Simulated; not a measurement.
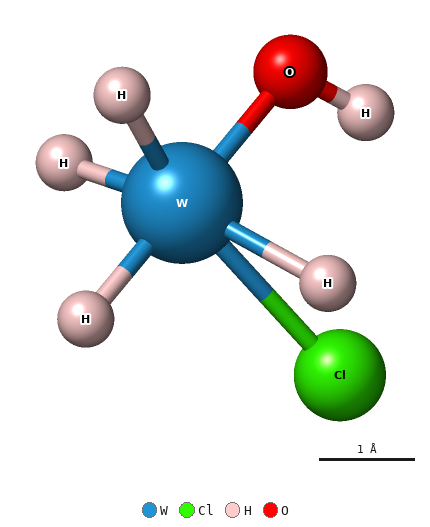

*The structure as given in the input (ball-and-stick view, seen at a tilt). Sticks mark near contacts.*

**Run report: WH5ClO, geometry relaxation (part 1 of 2)**

System: WH5ClO.
Method: RKS PBE/def2-SVP.

The input holds or restrains some coordinates. It belongs to a series of runs on one base structure; here: pulled along the bonds that form and break, towards end B.

The program's output:
```
The last accepted step is kept in [file] (removed where the run ends without a failure and the disk answers)
Engine: dft, aarch64-unknown-linux-gnu
Functional definition: PBE
  parameter kappa = 0.804
  parameter beta = 0.06672455060314922
  exchange = pbe_x(kappa = kappa, mu = beta*pi^2/3)
  correlation = pbe_c(beta = beta)
935 factors; their error is unknown
mean field evaluation 1: about -16452.9624 eV, gradient 5.7e1 eV
mean field evaluation 2: about -16297.1078 eV, gradient 2.3e2 eV
mean field evaluation 4: about -16415.3459 eV, gradient 1.2e2 eV
mean field evaluation 8: about -16460.1982 eV, gradient 5.7e-2 eV
mean field evaluation 16: about -16459.1493 eV, gradient 1.4e1 eV
mean field evaluation 32: about -16460.1115 eV, gradient 5.0e-1 eV
mean field evaluation 64: about -16460.0151 eV, gradient 1.8e-1 eV
mean field -16460.14364024 eV, -604.8991216929 hartree, gradient 2.6e-5 eV, S^2 0.000000; 8 other end points of the search recorded, 0 dependent functions left out
the calculation of the forces begins
reference -16460.14370341 eV, -604.8991240142 hartree; 22, 22 occupied and 67, 67 virtual orbitals, 935 factors
relax step   1: F+E_penalty+E_count = -16460.14364024 eV  Δ(F+E_penalty+E_count) = +0.000e0 eV  max|allowed force component| = 3.752e0 eV/Å  E_restraint = 33.70833614 eV  max|allowed force component, restraints' pulls added| = 4.273e1 eV/Å  Δτ_max = 0.0000 Å  (296 SCF iters, accepted)
  distance Cl 1 - H 2 = 1.8671 Å
  distance W 0 - Cl 1 = 2.5900 Å
  distance W 0 - H 2 = 1.9199 Å
these checks for a lower state are left out or cut short: starts, cluster_reference, orbital_swaps, neighbouring_geometries, increment
935 factors; their error is unknown
mean field -16460.24874629 eV, -604.9029842687 hartree, gradient 1.0e-5 eV, S^2 0.000000; 1 other end points of the search recorded, 0 dependent functions left out
[... from here on the field's lines of each further geometry are left out, up to the last ...]
relax step   2: F+E_penalty+E_count = -16460.24874629 eV  Δ(F+E_penalty+E_count) = -1.051e-1 eV  max|allowed force component| = 2.803e0 eV/Å  E_restraint = 19.22997232 eV  max|allowed force component, restraints' pulls added| = 3.077e1 eV/Å  Δτ_max = 0.1916 Å  (116 SCF iters, accepted)
relax step   3: F+E_penalty+E_count = -16460.32282032 eV  Δ(F+E_penalty+E_count) = -7.407e-2 eV  max|allowed force component| = 3.630e0 eV/Å  E_restraint = 13.47015403 eV  max|allowed force component, restraints' pulls added| = 2.433e1 eV/Å  Δτ_max = 0.0961 Å  (89 SCF iters, accepted)
relax step   4: F+E_penalty+E_count = -16460.43691574 eV  Δ(F+E_penalty+E_count) = -1.141e-1 eV  max|allowed force component| = 4.790e0 eV/Å  E_restraint = 6.10093220 eV  max|allowed force component, restraints' pulls added| = 1.511e1 eV/Å  Δτ_max = 0.1462 Å  (80 SCF iters, accepted)
relax step   5: F+E_penalty+E_count = -16461.30570652 eV  Δ(F+E_penalty+E_count) = -8.688e-1 eV  max|allowed force component| = 4.361e0 eV/Å  E_restraint = 0.83447890 eV  max|allowed force component, restraints' pulls added| = 6.039e0 eV/Å  Δτ_max = 0.1949 Å  (41 SCF iters, accepted)
relax step   6: F+E_penalty+E_count = -16462.28101809 eV  Δ(F+E_penalty+E_count) = -9.753e-1 eV  max|allowed force component| = 1.452e0 eV/Å  E_restraint = 0.03178749 eV  max|allowed force component, restraints' pulls added| = 1.452e0 eV/Å  Δτ_max = 0.1942 Å  (38 SCF iters, accepted)
relax step   7: F+E_penalty+E_count = -16462.52971039 eV  Δ(F+E_penalty+E_count) = -2.487e-1 eV  max|allowed force component| = 9.758e-1 eV/Å  E_restraint = 0.00410720 eV  max|allowed force component, restraints' pulls added| = 8.917e-1 eV/Å  Δτ_max = 0.1999 Å  (38 SCF iters, accepted)
relax step   8: F+E_penalty+E_count = -16462.66776800 eV  Δ(F+E_penalty+E_count) = -1.381e-1 eV  max|allowed force component| = 8.791e-1 eV/Å  E_restraint = 0.01062215 eV  max|allowed force component, restraints' pulls added| = 1.567e0 eV/Å  Δτ_max = 0.1948 Å  (38 SCF iters, accepted)
relax step   9: F+E_penalty+E_count = -16462.73201082 eV  Δ(F+E_penalty+E_count) = -6.424e-2 eV  max|allowed force component| = 5.619e-1 eV/Å  E_restraint = 0.01006565 eV  max|allowed force component, restraints' pulls added| = 9.331e-1 eV/Å  Δτ_max = 0.1880 Å  (38 SCF iters, accepted)
relax step  10: F+E_penalty+E_count = -16462.73566774 eV  Δ(F+E_penalty+E_count) = -3.657e-3 eV  max|allowed force component| = 1.112e0 eV/Å  E_restraint = 0.00406356 eV  max|allowed force component, restraints' pulls added| = 1.112e0 eV/Å  Δτ_max = 0.1104 Å  (39 SCF iters, accepted)
relax step  11: F+E_penalty+E_count = -16462.77528803 eV  Δ(F+E_penalty+E_count) = -3.962e-2 eV  max|allowed force component| = 8.965e-1 eV/Å  E_restraint = 0.00593983 eV  max|allowed force component, restraints' pulls added| = 8.965e-1 eV/Å  Δτ_max = 0.1222 Å  (40 SCF iters, accepted)
relax step  12: F+E_penalty+E_count = -16462.78951556 eV  Δ(F+E_penalty+E_count) = -1.423e-2 eV  max|allowed force component| = 6.773e-1 eV/Å  E_restraint = 0.00927143 eV  max|allowed force component, restraints' pulls added| = 6.773e-1 eV/Å  Δτ_max = 0.0456 Å  (33 SCF iters, accepted)
relax step  13: F+E_penalty+E_count = -16462.78754057 eV  Δ(F+E_penalty+E_count) = +1.975e-3 eV  max|allowed force component| = 3.932e-1 eV/Å  E_restraint = 0.00712731 eV  max|allowed force component, restraints' pulls added| = 1.542e-1 eV/Å  Δτ_max = 0.0962 Å  (32 SCF iters, accepted)
the calculation of the forces begins
reference -16462.79414714 eV, -604.9965260249 hartree; 22, 22 occupied and 67, 67 virtual orbitals, 935 factors
relax step  14: F+E_penalty+E_count = -16462.79409052 eV  Δ(F+E_penalty+E_count) = -6.550e-3 eV  max|allowed force component| = 4.292e-1 eV/Å  E_restraint = 0.00663629 eV  max|allowed force component, restraints' pulls added| = 1.225e-1 eV/Å  Δτ_max = 0.0665 Å  (32 SCF iters, accepted)
  distance Cl 1 - H 2 = 1.3522 Å
  distance W 0 - Cl 1 = 3.5950 Å
  distance W 0 - H 2 = 2.9100 Å
935 factors; their error is unknown
mean field evaluation 224: about -16459.9955 eV, gradient 1.5e1 eV
```

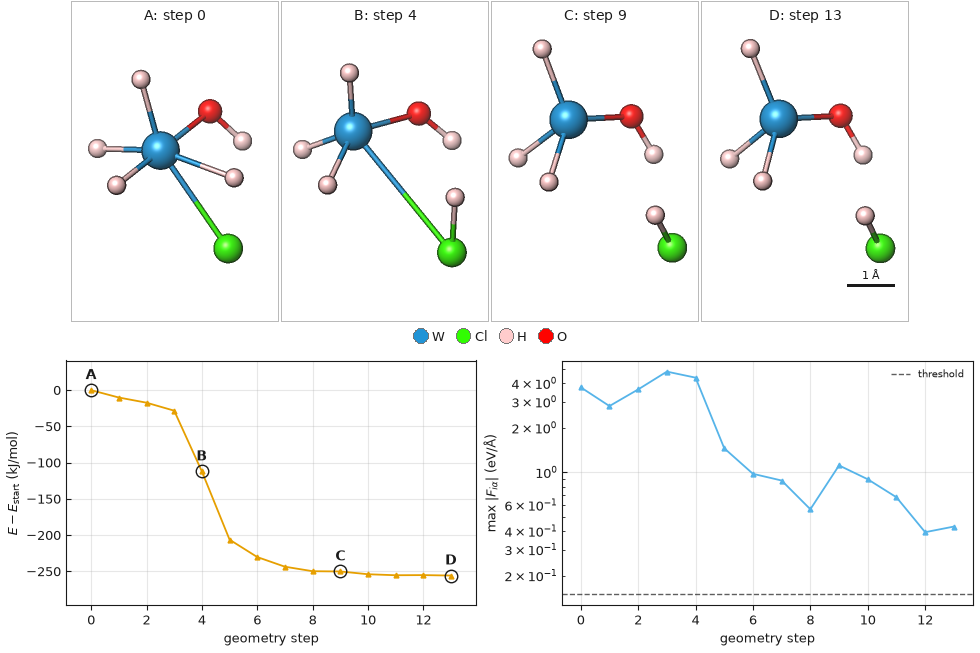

*Frames of the restrained relaxation (ball-and-stick view, seen at a tilt) above the curves, on which the letters mark them (the first geometry is step 0 here and step 1 in the log).*

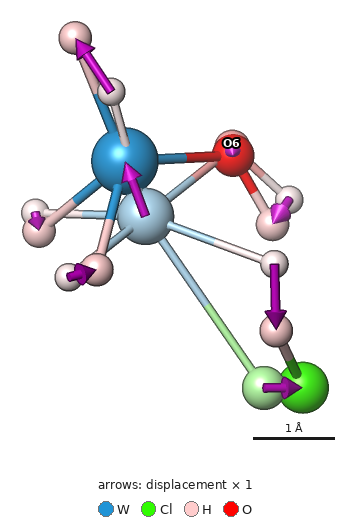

*Start (faint) and end (solid) with the displacements as pink arrows, at true length (ball-and-stick view, seen at a tilt). The two geometries are laid on each other by the best rigid fit.*

H3 moves most after the best rigid fit: 0.84 Å. By element the largest moves are H 0.84 Å, W 0.73 Å, Cl 0.52 Å, O 0.19 Å. Among the contacts that change: W1–Cl2 2.590 → 3.595 Å, W1–H3 1.920 → 2.910 Å, Cl2–H3 1.867 → 1.352 Å, W1–O6 1.940 → 1.827 Å. New bonds form: Cl2–H3 (1.87 → 1.35 Å). Bonds break: W1–Cl2 (2.59 → 3.60 Å), W1–H3 (1.92 → 2.91 Å). Among the angles that change: H4–W1–O6 180.0° → 125.0°, H4–W1–H8 90.0° → 117.2°, O6–W1–H8 90.0° → 115.3°. After 13 geometry steps the energy has fallen by 255.7 kJ/mol. Largest force component: 3.8 eV/Å at the start, 0.43 eV/Å at the end. (Atoms are counted from 1 in the order of the input.)

```
mean field -16462.79409052 eV, -604.9965239442 hartree, gradient 3.5e-5 eV, S^2 0.000000; 2 other end points of the search recorded, 0 dependent functions left out
the calculation of the forces begins
reference -16462.79414714 eV, -604.9965260249 hartree; 22, 22 occupied and 67, 67 virtual orbitals, 935 factors
Total energy: -16462.79414714 eV, -604.9965260249 hartree
Atom 0 at    -0.215122    -0.135115    -0.685256 Å, force     0.185683     0.110182     0.022976 eV/Å
Atom 1 at     1.411291    -0.410313     2.508974 Å, force     0.236925     0.308085    -0.429239 eV/Å
Atom 2 at     1.782112     0.258981     1.394073 Å, force    -0.365218    -0.339074     0.336166 eV/Å
Atom 3 at     0.138470     1.350372     0.088014 Å, force    -0.024330    -0.001254     0.014077 eV/Å
Atom 4 at    -1.627600     0.120481     0.201730 Å, force    -0.005052     0.003597     0.003631 eV/Å
Atom 5 at     0.122759    -1.787349     0.017051 Å, force    -0.018548    -0.059018     0.065241 eV/Å
Atom 6 at     0.448743    -1.798013     0.957561 Å, force     0.007910    -0.037080     0.005904 eV/Å
Atom 7 at    -0.457753    -0.096144    -2.388548 Å, force    -0.017370     0.014562    -0.018757 eV/Å
Dipole moment:     0.352486    -0.054797     0.022638 e Å
```

Trajectory as extended XYZ (Å, eV, eV/Å), 14 frames, from step=1 to step=14:
```
8
Properties=species:S:1:pos:R:3:forces:R:3 step=1 energy=-16460.14364
W     0.0000    0.0000    0.0000   -1.2924  -3.7520   3.4737
Cl    1.1194    0.0000    2.3356   -0.5804  -0.0888  -1.9651
H     1.8219    0.0000    0.6057    1.6993   1.1317  -1.3076
H     0.0000    1.7200    0.0000    0.0066   0.9059   0.6490
H    -1.7200    0.0000    0.0000   -0.8375   1.3069  -1.7722
O     0.0000   -1.9400    0.0000    0.7755   0.7082   1.8676
H     0.3816   -2.2771    0.8723   -0.4744  -0.3347  -1.0900
H     0.0000    0.0000   -1.7200    0.7033   0.1227   0.1447
8
Properties=species:S:1:pos:R:3:forces:R:3 step=2 energy=-16460.24875
W    -0.1522   -0.0165   -0.1151    2.5661  -2.5528  -2.8025
Cl    1.1940   -0.0005    2.3672    0.4784   0.0072  -0.0795
H     1.9081    0.0061    0.6982   -1.8816   0.2191   1.4133
H    -0.0008    1.7239    0.0028    0.7558   0.3711   0.5445
H    -1.7309    0.0068   -0.0100   -2.1702   0.2517   1.6625
O     0.0014   -1.9393    0.0056    0.7568   1.4210   1.8451
H     0.3802   -2.2782    0.8691   -0.2224  -0.2891  -0.7935
H     0.0031    0.0005   -1.7242   -0.2829   0.5717  -1.7899
8
Properties=species:S:1:pos:R:3:forces:R:3 step=3 energy=-16460.32282
W    -0.2151   -0.0241   -0.1875    3.6302  -2.3426  -0.7915
Cl    1.2357    0.0000    2.3838    0.7024  -0.0622  -0.7319
H     1.9356    0.0071    0.7529   -1.9464   0.1802   1.6465
H     0.0012    1.7246    0.0042    0.6052  -0.0986   0.5388
H    -1.7396    0.0075   -0.0053   -3.2216   0.2207   1.4875
O     0.0029   -1.9356    0.0096    0.4372   1.7762   1.5698
H     0.3799   -2.2787    0.8676   -0.1115  -0.1911  -0.6382
H     0.0022    0.0021   -1.7319   -0.0956   0.5173  -3.0809
8
Properties=species:S:1:pos:R:3:forces:R:3 step=4 energy=-16460.43692
W    -0.3070   -0.0405   -0.3000    4.7058  -1.8327   2.1516
Cl    1.3224    0.0005    2.3976    1.0473  -0.1094  -1.6267
H     1.9688    0.0095    0.8685   -1.8733   0.1358   2.1421
H     0.0040    1.7185    0.0082    0.2093  -0.7569   0.3085
H    -1.7719    0.0087    0.0036   -4.3289   0.2248   1.3533
O     0.0029   -1.9204    0.0187   -0.0307   1.8846   0.8914
H     0.3802   -2.2787    0.8643   -0.0564   0.0317  -0.4298
H     0.0035    0.0053   -1.7673    0.3269   0.4220  -4.7903
8
Properties=species:S:1:pos:R:3:forces:R:3 step=5 energy=-16461.30571
W    -0.3913   -0.0673   -0.4216    3.7729  -0.9814   3.3048
Cl    1.4761    0.0018    2.4163    0.9205  -0.1113  -1.7883
H     1.9919    0.0159    1.0620   -1.2177   0.0994   2.0508
H    -0.0010    1.6842    0.0101   -0.1950  -1.1413   0.0124
H    -1.8588    0.0133    0.0259   -3.2766   0.2223   0.8256
O    -0.0060   -1.8866    0.0279   -0.2181   1.3792   0.2347
H     0.3784   -2.2700    0.8556   -0.1436   0.2551  -0.2787
H     0.0136    0.0116   -1.8826    0.3576   0.2780  -4.3613
```

Timing: the PBE/def2-SVP relaxation behind this (8 atoms in its input) needed 66 s (wall time) on one thread of Arm Neoverse V2, with a peak memory of 0.17 GiB. Launch command: `dft run input.yaml --threads 1 --pin off --max-ram 2048MiB --backend cpu --events-out ev --progress --plain --runs-dir out`. The host was shared with other jobs. The program was a development build.
